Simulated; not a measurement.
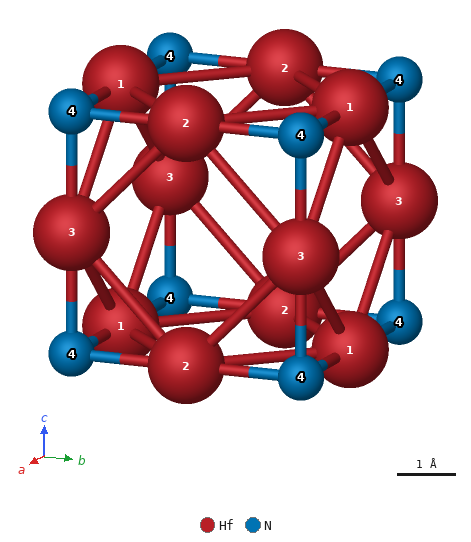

The structure as given in the input (ball-and-stick view of the cell of the calculation, seen slightly off an axis; atoms are numbered from 1 in the order of the input). Near neighbours in the crystal (not all of them lie inside the picture): Hf has 8 Hf at 3.09 Å and 2 N at 2.18 Å; N has 6 Hf at 2.18 Å.

## Run report: Hf$_{3}$N, geometry relaxation (part 1 of 2)

Hf$_{3}$N (4 atoms in the cell), computed with DFT, PBE, plane waves, PAW, no spin polarisation.

The structure was made by swapping elements on the sites of another compound; it need not be a known phase. Figures and captions count atoms from 1; the log counts them from 0 in places.

**Log**
```
Engine: dft, x86_64-unknown-linux-gnu
Pseudopotentials: kind: paw
Pseudopotential: Hf, paw, valence charge 26, recommended cutoff 420 eV (normal), Hf.paw
Pseudopotential: N, paw, valence charge 5, recommended cutoff 420 eV (normal), N.paw
Functional definition: PBE
  parameter kappa = 0.804
  parameter beta = 0.06672455060314922
  exchange = pbe_x(kappa = kappa, mu = beta*pi^2/3)
  correlation = pbe_c(beta = beta)
Crystal: 4 atoms, lattice volume = 83.048 Å³
Basis set: ecut = 600 eV, 2777 PW (Γ), exchange–correlation on 72×72×72 points (8 copies of the dense FFT grid, shifted against one another)
Bands: 50, of which v1, the nominal top of the filled ones, is band 42 counted from 1 (41 counted from 0)
Symmetry: 48 space group operations
Space group: Pm-3m (ITA 221), of the structure as read, at distance tolerance 4.4e-5 Å
k-points: 84 of 1728
Non-local potential: Hf, projectors of the file, l = 0: 3, l = 1: 2, l = 2: 2, l = 3: 3
Non-local potential: N, projectors of the file, l = 0: 2, l = 1: 2, l = 2: 1
PAW form: soft (Blöchl's): semilocal exchange-correlation on the pseudo side does not see the compensation charge
PAW one-centre angular grid: Hf, 590 points (default); XC on 64 Gauss nodes
PAW one-centre angular grid: N, 110 points (default); XC on 64 Gauss nodes
Initial density: superposition of atomic densities (neutral atoms: chi_scale 0, normalization atom), corrected by the library's trained network
Initial wavefunctions: pseudopotential atomic-orbital guess
Functional: x = pbe(κ = 0.804, μ = 0.2195149727645171), c = pbe(β = 0.06672455060314922)
SCF iter   1: F=—  HF=-47548.469025 eV  |F-HF|=—  |Δ(HF+E_count)|=         —  Δρ=8.87e-3  dr2=6.55e-2  ethr=1.77e-3  ⟨swp⟩=4.4  Hψ=12695  notcnv=0  defer=23
preconditioner: auto → LDOS  [metal: Δε(μ)=0.009 eV  Ē_g=17.086 eV  σ=0.100 eV  W_gap=0.05  n_scr=26 (ndim 8)  ℏωp=35.8 eV  f_vac=0.041  D(μ)=3.03/eV (n_scr^D=26)  β→1.0]
SCF iter   2: F=—  HF=-47548.469976 eV  |F-HF|=—  |Δ(HF+E_count)|=   9.51e-4  Δρ=8.51e-3  dr2=5.96e-2  ethr=7.89e-5  ⟨swp⟩=2.0  Hψ=7778  notcnv=0  defer=119
SCF iter   3: F=—  HF=-47548.457110 eV  |F-HF|=—  |Δ(HF+E_count)|=   1.29e-2  Δρ=1.74e-3  dr2=2.63e-3  ethr=7.18e-5  ⟨swp⟩=2.0  Hψ=6748  notcnv=0  defer=119
SCF iter   4: F=—  HF=-47548.456850 eV  |F-HF|=—  |Δ(HF+E_count)|=   2.60e-4  Δρ=3.80e-4  dr2=9.96e-5  ethr=3.17e-6  ⟨swp⟩=2.0  Hψ=6543  notcnv=0  defer=118
SCF iter   5: F=—  HF=-47548.456763 eV  |F-HF|=—  |Δ(HF+E_count)|=   8.76e-5  Δρ=1.88e-4  dr2=1.85e-5  ethr=1.20e-7  ⟨swp⟩=2.0  Hψ=7548  notcnv=0  defer=101
SCF iter   6: F=—  HF=-47548.456706 eV  |F-HF|=—  |Δ(HF+E_count)|=   5.71e-5  Δρ=5.17e-5  dr2=1.34e-6  ethr=2.22e-8  ⟨swp⟩=2.0  Hψ=7328  notcnv=0  defer=99
SCF iter   7: F=-47548.456707 eV  HF=-47548.456707 eV  |F-HF|=3.99e-8  |Δ(HF+E_count)|=   1.19e-6  Δρ=9.24e-6  dr2=4.44e-8  ethr=1.20e-10  ⟨swp⟩=7.9  Hψ=17618  notcnv=0
SCF 1 converged in 7 iterations: F = -47548.456707 eV  dr2 = 4.44e-8
  greatest PAW one-centre occupation: 0.998 electrons in one spin orbital (limit 2), on the Hf atom at site 2 (counted from 0), in its partial waves of l = 0
relax step   1: F+E_penalty+E_count = -47548.45670682 eV  Δ(F+E_penalty+E_count) = +0.000e0 eV  max|allowed force component| = 6.456e-29 eV/Å  Δτ_max = 0.0000 Å  P = +2.928 GPa  Ω = 83.048 Å³  (7 SCF iters, dr2 threshold 1.00e-7 eV, accepted)
Crystal: 4 atoms, lattice volume = 86.289 Å³
Basis set: ecut = 600 eV, 2897 PW (Γ), exchange–correlation on 72×72×72 points (8 copies of the dense FFT grid, shifted against one another)
Initial density: handed on by an earlier stage of this run
Initial wavefunctions: those handed on with the density
iter 1 solved again at ethr=2.82e-5 eV; its pass at ethr=3.10e-3 eV (dr2=2.34e-2 eV) is discarded
SCF iter   1: F=—  HF=-47548.471575 eV  |F-HF|=—  |Δ(HF+E_count)|=         —  Δρ=4.32e-3  dr2=2.39e-2  ethr=2.82e-5  ⟨swp⟩=1.2  Hψ=17827  notcnv=0
preconditioner: auto → LDOS  [metal: Δε(μ)=0.025 eV  Ē_g=17.085 eV  σ=0.100 eV  W_gap=0.14  n_scr=26 (ndim 8)  ℏωp=35.1 eV  f_vac=0.046  D(μ)=3.36/eV (n_scr^D=26)  β→1.0]
SCF iter   2: F=—  HF=-47548.472438 eV  |F-HF|=—  |Δ(HF+E_count)|=   8.63e-4  Δρ=5.70e-3  dr2=2.76e-2  ethr=2.82e-5  ⟨swp⟩=2.2  Hψ=7332  notcnv=0
SCF iter   3: F=—  HF=-47548.466195 eV  |F-HF|=—  |Δ(HF+E_count)|=   6.24e-3  Δρ=9.20e-4  dr2=6.30e-4  ethr=2.82e-5  ⟨swp⟩=2.0  Hψ=6904  notcnv=0  defer=3
SCF iter   4: F=—  HF=-47548.466118 eV  |F-HF|=—  |Δ(HF+E_count)|=   7.66e-5  Δρ=9.83e-5  dr2=1.33e-5  ethr=7.59e-7  ⟨swp⟩=2.0  Hψ=6812  notcnv=0  defer=3
SCF iter   5: F=—  HF=-47548.466043 eV  |F-HF|=—  |Δ(HF+E_count)|=   7.50e-5  Δρ=7.13e-5  dr2=2.72e-6  ethr=1.61e-8  ⟨swp⟩=2.0  Hψ=7522  notcnv=0  defer=3
SCF iter   6: F=-47548.466042 eV  HF=-47548.466042 eV  |F-HF|=2.24e-7  |Δ(HF+E_count)|=   1.58e-6  Δρ=2.33e-5  dr2=3.39e-7  ethr=4.82e-10  ⟨swp⟩=6.4  Hψ=18922  notcnv=0
SCF 2 converged in 6 iterations: F = -47548.466042 eV  dr2 = 3.39e-7
  greatest PAW one-centre occupation: 0.998 electrons in one spin orbital (limit 2), on the Hf atom at site 0 (counted from 0), in its partial waves of l = 0
relax step   2: F+E_penalty+E_count = -47548.46604194 eV  Δ(F+E_penalty+E_count) = -9.335e-3 eV  max|allowed force component| = 1.099e-28 eV/Å  Δτ_max = 0.0000 Å  P = -1.836 GPa  Ω = 86.289 Å³  energy of the carried Pulay correction = -1.393e-4 eV  (6 SCF iters, dr2 threshold 4.00e-7 eV, accepted)
Crystal: 4 atoms, lattice volume = 85.011 Å³
iter 1 solved again at ethr=3.81e-6 eV; its pass at ethr=3.10e-3 eV (dr2=3.16e-3 eV) is discarded
SCF iter   1: F=—  HF=-47548.474579 eV  |F-HF|=—  |Δ(HF+E_count)|=         —  Δρ=1.60e-3  dr2=3.19e-3  ethr=3.81e-6  ⟨swp⟩=1.3  Hψ=17761  notcnv=0
preconditioner: auto → LDOS  [metal: Δε(μ)=0.017 eV  Ē_g=17.090 eV  σ=0.100 eV  W_gap=0.10  n_scr=26 (ndim 8)  ℏωp=35.3 eV  f_vac=0.044  D(μ)=3.18/eV (n_scr^D=26)  β→1.0]
SCF iter   2: F=—  HF=-47548.474671 eV  |F-HF|=—  |Δ(HF+E_count)|=   9.19e-5  Δρ=2.08e-3  dr2=3.63e-3  ethr=3.81e-6  ⟨swp⟩=2.0  Hψ=6686  notcnv=0
SCF iter   3: F=—  HF=-47548.473842 eV  |F-HF|=—  |Δ(HF+E_count)|=   8.29e-4  Δρ=3.01e-4  dr2=6.40e-5  ethr=3.81e-6  ⟨swp⟩=2.0  Hψ=6559  notcnv=0
SCF iter   4: F=—  HF=-47548.473784 eV  |F-HF|=—  |Δ(HF+E_count)|=   5.82e-5  Δρ=3.87e-5  dr2=1.61e-6  ethr=7.71e-8  ⟨swp⟩=2.0  Hψ=6684  notcnv=0
SCF iter   5: F=—  HF=-47548.473781 eV  |F-HF|=—  |Δ(HF+E_count)|=   2.66e-6  Δρ=2.54e-5  dr2=3.05e-7  ethr=4.82e-10  ⟨swp⟩=6.6  Hψ=18536  notcnv=0
SCF iter   6: F=-47548.473781 eV  HF=-47548.473781 eV  |F-HF|=3.08e-8  |Δ(HF+E_count)|=   1.41e-7  Δρ=8.70e-6  dr2=4.46e-8  ethr=3.67e-10  ⟨swp⟩=4.2  Hψ=13908  notcnv=0
SCF 3 converged in 6 iterations: F = -47548.473781 eV  dr2 = 4.46e-8
relax step   3: F+E_penalty+E_count = -47548.47378079 eV  Δ(F+E_penalty+E_count) = -7.739e-3 eV  max|allowed force component| = 2.136e-29 eV/Å  Δτ_max = 0.0000 Å  P = -0.067 GPa  Ω = 85.011 Å³  energy of the carried Pulay correction = -8.521e-5 eV  (6 SCF iters, dr2 threshold 4.00e-7 eV, accepted)
Crystal: 4 atoms, lattice volume = 84.963 Å³
iter 1 solved again at ethr=6.98e-9 eV; its pass at ethr=3.10e-3 eV (dr2=5.80e-6 eV) is discarded
SCF iter   1: F=—  HF=-47548.473857 eV  |F-HF|=—  |Δ(HF+E_count)|=         —  Δρ=6.44e-5  dr2=5.18e-6  ethr=6.98e-9  ⟨swp⟩=2.0  Hψ=17317  notcnv=0
preconditioner: auto → LDOS  [metal: Δε(μ)=0.012 eV  Ē_g=17.093 eV  σ=0.100 eV  W_gap=0.07  n_scr=26 (ndim 8)  ℏωp=35.3 eV  f_vac=0.044  D(μ)=3.21/eV (n_scr^D=26)  β→1.0]
SCF iter   2: F=—  HF=-47548.473794 eV  |F-HF|=—  |Δ(HF+E_count)|=   6.33e-5  Δρ=8.32e-5  dr2=5.81e-6  ethr=6.24e-9  ⟨swp⟩=2.0  Hψ=6688  notcnv=0
SCF iter   3: F=—  HF=-47548.473793 eV  |F-HF|=—  |Δ(HF+E_count)|=   1.32e-6  Δρ=8.65e-6  dr2=5.61e-8  ethr=6.24e-9  ⟨swp⟩=2.0  Hψ=6620  notcnv=0
SCF iter   4: F=—  HF=-47548.473793 eV  |F-HF|=—  |Δ(HF+E_count)|=  8.00e-11  Δρ=2.08e-6  dr2=4.38e-9  ethr=1.36e-11  ⟨swp⟩=4.5  Hψ=14860  notcnv=0
SCF iter   5: F=-47548.473793 eV  HF=-47548.473793 eV  |F-HF|=1.35e-9  |Δ(HF+E_count)|=   7.65e-9  Δρ=1.07e-6  dr2=5.67e-10  ethr=5.28e-12  ⟨swp⟩=4.0  Hψ=14747  notcnv=0
SCF 4 converged in 5 iterations: F = -47548.473793 eV  dr2 = 5.67e-10
relax step   4: F+E_penalty+E_count = -47548.47379251 eV  Δ(F+E_penalty+E_count) = -1.172e-5 eV  max|allowed force component| = 1.479e-29 eV/Å  Δτ_max = 0.0000 Å  P = +0.002 GPa  Ω = 84.963 Å³  energy of the carried Pulay correction = -8.317e-5 eV  (5 SCF iters, dr2 threshold 1.13e-8 eV, accepted)
Initial wavefunctions: pseudopotential atomic-orbital guess (no wavefunctions were taken with the density)
iter 1 solved again at ethr=6.05e-8 eV; its pass at ethr=3.10e-3 eV (dr2=5.02e-5 eV) is discarded
SCF iter   1: F=—  HF=-47548.473939 eV  |F-HF|=—  |Δ(HF+E_count)|=         —  Δρ=1.29e-5  dr2=1.79e-8  ethr=6.05e-8  ⟨swp⟩=3.9  Hψ=24631  notcnv=0
SCF iter   2: F=—  HF=-47548.473876 eV  |F-HF|=—  |Δ(HF+E_count)|=   6.29e-5  Δρ=4.81e-6  dr2=1.85e-8  ethr=2.15e-11  ⟨swp⟩=3.0  Hψ=10106  notcnv=0
SCF iter   3: F=—  HF=-47548.473876 eV  |F-HF|=—  |Δ(HF+E_count)|=   4.06e-9  Δρ=2.14e-6  dr2=1.80e-9  ethr=2.15e-11  ⟨swp⟩=2.0  Hψ=7024  notcnv=0
SCF iter   4: F=—  HF=-47548.473876 eV  |F-HF|=—  |Δ(HF+E_count)|=  3.64e-10  Δρ=4.68e-7  dr2=6.26e-11  ethr=2.17e-12  ⟨swp⟩=2.0  Hψ=7612  notcnv=0
SCF iter   5: F=—  HF=-47548.473876 eV  |F-HF|=—  |Δ(HF+E_count)|=  2.91e-11  Δρ=3.52e-7  dr2=9.80e-11  ethr=1.00e-12  ⟨swp⟩=5.4  Hψ=16255  notcnv=0
SCF iter   6: F=-47548.473876 eV  HF=-47548.473876 eV  |F-HF|=1.46e-11  |Δ(HF+E_count)|=  4.37e-11  Δρ=3.84e-8  dr2=1.13e-12  ethr=1.00e-12  ⟨swp⟩=3.2  Hψ=14826  notcnv=0
SCF 5 converged in 6 iterations: F = -47548.473876 eV  dr2 = 1.13e-12
  greatest PAW one-centre occupation: 0.998 electrons in one spin orbital (limit 2), on the Hf atom at site 1 (counted from 0), in its partial waves of l = 0
relax step   5: F+E_penalty+E_count = -47548.47387595 eV  Δ(F+E_penalty+E_count) = -8.343e-5 eV  max|allowed force component| = 1.044e-29 eV/Å  Δτ_max = 0.0000 Å  P = +0.002 GPa  Ω = 84.963 Å³  stress off target by 2.06e-3 GPa  SCF on the basis re-selected at this cell (its energy is not comparable with the rows above)  (6 SCF iters)
```

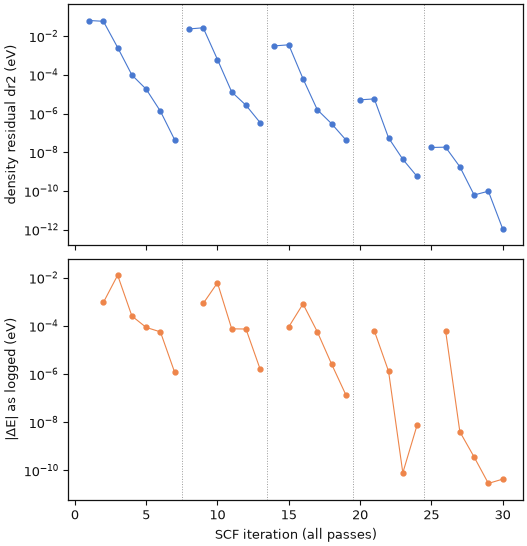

Convergence of the self-consistent field: density residual dr2 and size of the energy change against the SCF iteration. The dotted lines part the SCF passes of the relaxation: geometry steps, rejected trials and re-solves on a re-selected basis. The 5 passes take 5 to 7 iterations each, 30 in all.

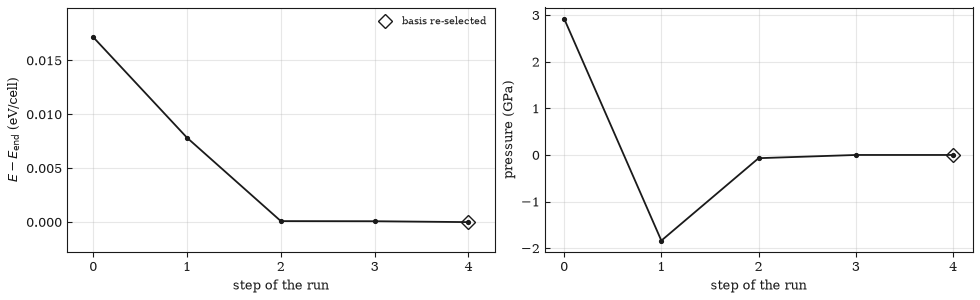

Progress of the relaxation, step by step (the first geometry is step 0 here and step 1 in the log).

Run time: the run behind this (4 atoms in its input) took 81 s (wall time) on one thread of Intel Xeon 6975P-C (Granite Rapids), with a peak memory of 0.72 GiB. Command: `dft run input.yaml --threads 1 --pin off --max-ram 2560MiB --backend cpu --events-out ev --progress --plain --runs-dir out`. The host was shared with other jobs. The program was a development build.
